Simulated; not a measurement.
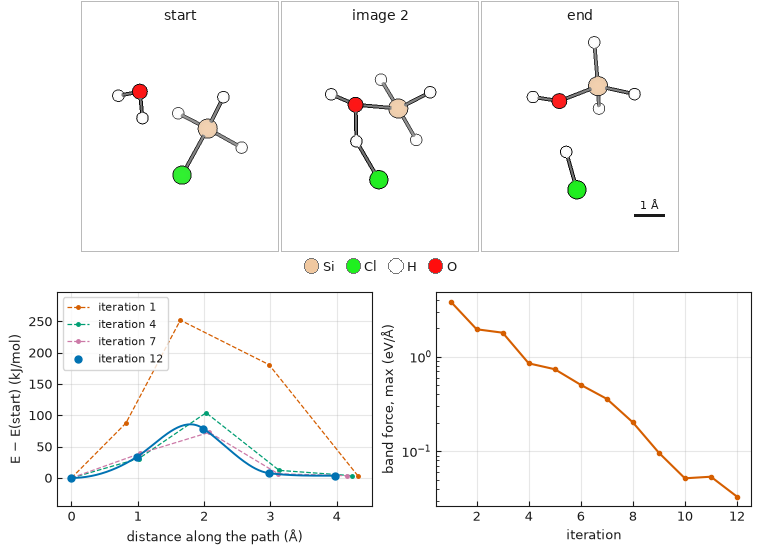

NEB run on SiH5OCl, made up at the start of SiH3Cl and H₂O. Images are numbered from 0 (start) to 4 (end). The plot follows the band through its iterations. Style: ball-and-stick. Shown at a tilt.

These are results of an electronic-structure code, RKS PBE/def2-SVP, not measurements. Run with 3 movable images; no climbing image; force threshold 0.05 eV/Å; iteration limit 60; starting path through a guess of the saddle point.

How did the profile develop, and is the result final?

The run is converged, with reservations. The band converged in 12 iterations. The largest component of the band force went from 3.8 to 0.033 eV/Å. No image climbed, so unless symmetry puts the highest image on the saddle point, the true maximum along this path can be higher. So few images resolve the path coarsely. The first iteration put the highest image at 252.0 kJ/mol. The energy climbs by 78.9 kJ/mol to image 2 and then falls by 75.3 kJ/mol, so the end point sits at +3.5 kJ/mol.

Limits of the set-up: the start holds two separate molecules, 2.5 Å apart at their closest, whose relative position is a soft coordinate and is computed without a dispersion correction.

Cost: the PBE/def2-SVP path search behind this (8 atoms in its input) took 70 s on one thread of Arm Neoverse V1, with a peak memory of 0.15 GiB. The command was `dft run input.yaml --threads 1 --pin off --max-ram 2048MiB --backend cpu --events-out ev --progress --plain --runs-dir out`. The host was shared, and the program was a development build.
